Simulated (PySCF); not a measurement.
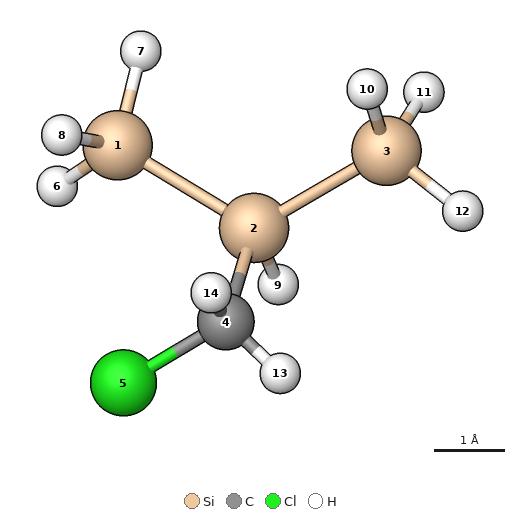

Fig. 1: The structure as given in the input (ball-and-stick view, seen at a tilt; atoms are numbered from 1 in the order of the input).

## CH9ClSi3: excited-state calculation

CH9ClSi3, SMILES [SiH3][SiH]([SiH3])CCl, computed with TDDFT PBE0/def2-SVPD, vertical, gas phase, core orbitals frozen in the response (PySCF 2.14.0).

The geometry comes from this level: GFN2-xTB.

### Input file
```
{"job": {"kind": "uv", "xc": "PBE0", "basis": "def2-SVPD", "nstates": 6, "ntriplets": 2}, "charge": 0, "multiplicity": 1}
Si    -2.003667     0.859454     0.199650
Si     0.046620     0.043068    -0.543465
Si     2.026256     0.983959     0.239984
C      0.102626    -1.829720    -0.096544
Cl    -1.404210    -2.612811    -0.654635
H     -3.096225     0.699624    -0.760614
H     -1.883963     2.295983     0.474167
H     -2.431385     0.222629     1.448351
H      0.083166     0.011821    -2.021086
H      2.038895     1.116755     1.700023
H      2.192162     2.333555    -0.302904
H      3.245078     0.245172    -0.102739
H      0.921240    -2.360288    -0.577251
H      0.162728    -2.009673     0.974897
```

The first line tells a small driver script what to run in PySCF; the rest is the geometry in Å.

Launch command:
```bash
OMP_NUM_THREADS=1 python <driver script> task.json out
```

### The program's output
```
coarse grid: 13168 points
cycle   1  E = -1371.0080624835  dE = -6.151e-02  |g| = 1.949e-01  |ddm| = 4.229e+00
cycle   2  E = -1371.0128459861  dE = -4.784e-03  |g| = 1.535e-01  |ddm| = 6.789e-01
cycle   3  E = -1371.0205249037  dE = -7.679e-03  |g| = 3.106e-02  |ddm| = 3.522e-01
cycle   4  E = -1371.0208115597  dE = -2.867e-04  |g| = 1.221e-02  |ddm| = 7.496e-02
cycle   5  E = -1371.0208491281  dE = -3.757e-05  |g| = 3.707e-03  |ddm| = 2.021e-02
cycle   6  E = -1371.0208530529  dE = -3.925e-06  |g| = 6.940e-04  |ddm| = 6.900e-03
final grid: 107080 points
cycle   7  E = -1371.1779309710  dE = -1.119e-05  |g| = 4.504e-03  |ddm| = 4.205e-02
cycle   8  E = -1371.1779261858  dE =  4.785e-06  |g| = 6.148e-03  |ddm| = 1.350e-02
cycle   9  E = -1371.1779363747  dE = -1.019e-05  |g| = 5.291e-04  |ddm| = 7.823e-03
cycle  10  E = -1371.1779364581  dE = -8.345e-08  |g| = 6.691e-05  |ddm| = 9.048e-04
cycle  11  E = -1371.1779364594  dE = -1.238e-09  |g| = 2.840e-05  |ddm| = 1.823e-04
cycle  12  E = -1371.1779364596  dE = -2.760e-10  |g| = 3.381e-06  |ddm| = 7.388e-05
```

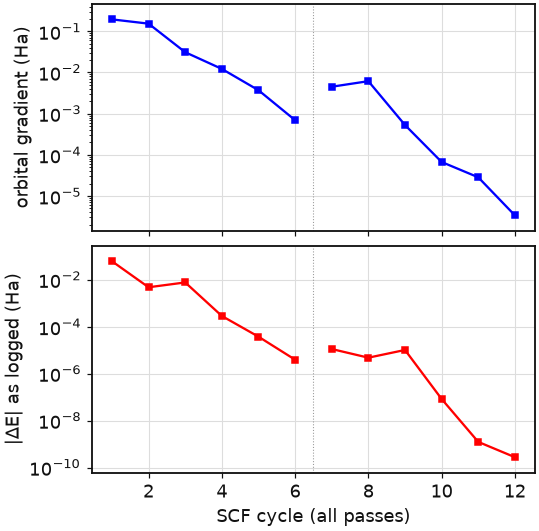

Fig. 2: Convergence of the self-consistent field: orbital gradient and size of the energy change against the SCF cycle. The dotted line marks the change from a coarse to the final integration grid. The first 6 cycles use a coarse grid, the final grid takes over at cycle 7, and the field converges after 12 cycles in all.

```
converged SCF energy = -1371.1779364596

Static polarisability (au): isotropic 116.231, principal 93.687 115.275 139.730

Singlet excitations
state   eV       nm        f      main configurations
  1   6.0549    204.8   0.02478   H->L 0.94
  2   6.4280    192.9   0.02469   H->L+1 0.88
  3   6.5757    188.5   0.06119   H-1->L 0.67, H-1->L+1 0.21
  4   6.6851    185.5   0.00599   H-2->L 0.82
  5   6.7309    184.2   0.01557   H->L+2 0.79
  6   6.9357    178.8   0.18633   H-1->L+1 0.63, H-1->L 0.15

Triplet excitations (Tamm-Dancoff, eV): 5.4382 5.7020
```

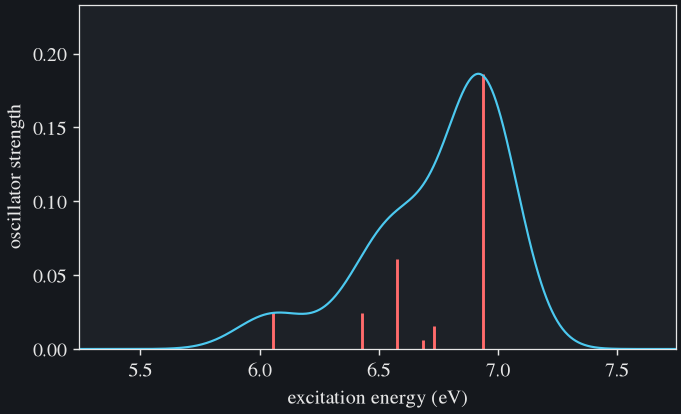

Fig. 3: Computed excitations as sticks (degenerate states added up, dark ones marked on the axis), with a Gaussian envelope of 0.35 eV full width at half maximum, scaled to the tallest. Of the 6 states the lowest lies at 6.05 eV (f = 0.025); the strongest line is at 6.94 eV, or 179 nm (f = 0.186).

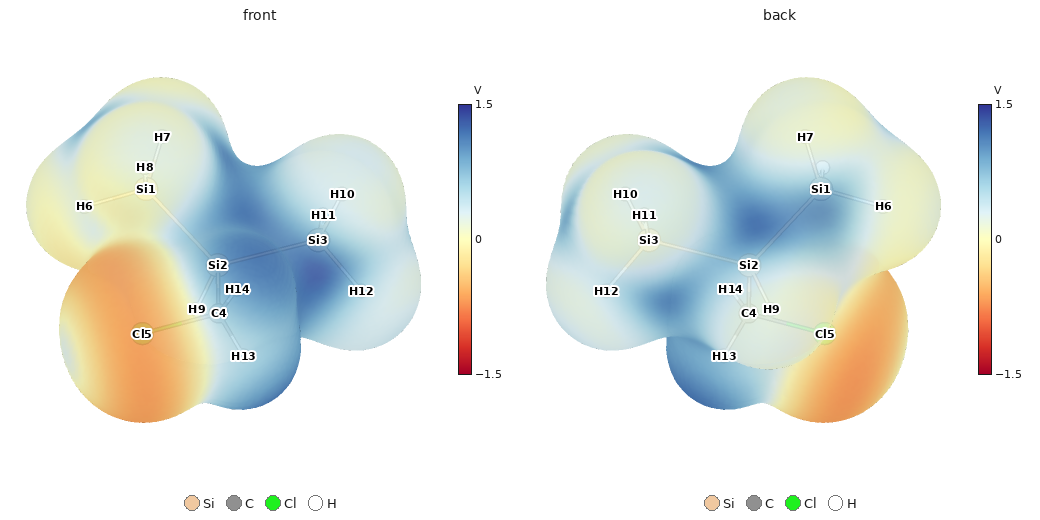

Fig. 4: The molecular electrostatic potential painted on the density surface at 0.002 e/bohr³, seen at a tilt and from behind; the colour scale runs from red (negative) to blue (positive). A positive charge is drawn to the negative regions and a negative charge to the positive ones.

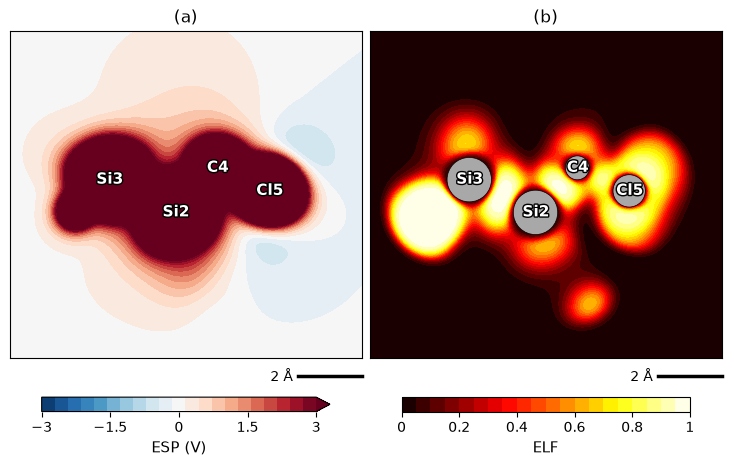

Fig. 5: (a) molecular electrostatic potential; (b) electron localisation function on the plane of atoms Si2, C4 and Cl5. Grey discs, where drawn, cover atomic cores. Atoms in the plane: Si, C and Cl. C–Cl (1.79 Å): the ELF peaks at about 0.90 between the atoms, which marks a shared electron pair. C–Si (1.93 Å): the ELF peaks at about 0.95 between the atoms, which marks a covalent bond.

### Key numbers

```json
{"quantity": "outcome", "value": "converged"}
{"quantity": "total energy", "value": "−1371.177936 hartree"}
{"quantity": "HOMO", "value": "−7.99 eV"}
{"quantity": "LUMO", "value": "−0.79 eV"}
{"quantity": "dipole moment", "value": "1.51 D"}
{"quantity": "mean polarisability", "value": "116.23 a.u."}
{"quantity": "lowest singlet excitation", "value": "6.05 eV"}
{"quantity": "hardware", "value": "1 CPU thread, shared host"}
{"quantity": "wall time", "value": "28 s"}
{"quantity": "peak memory", "value": "0.86 GiB"}
```

Hardware used: one thread of Arm Neoverse V1. The machine was shared with other jobs.
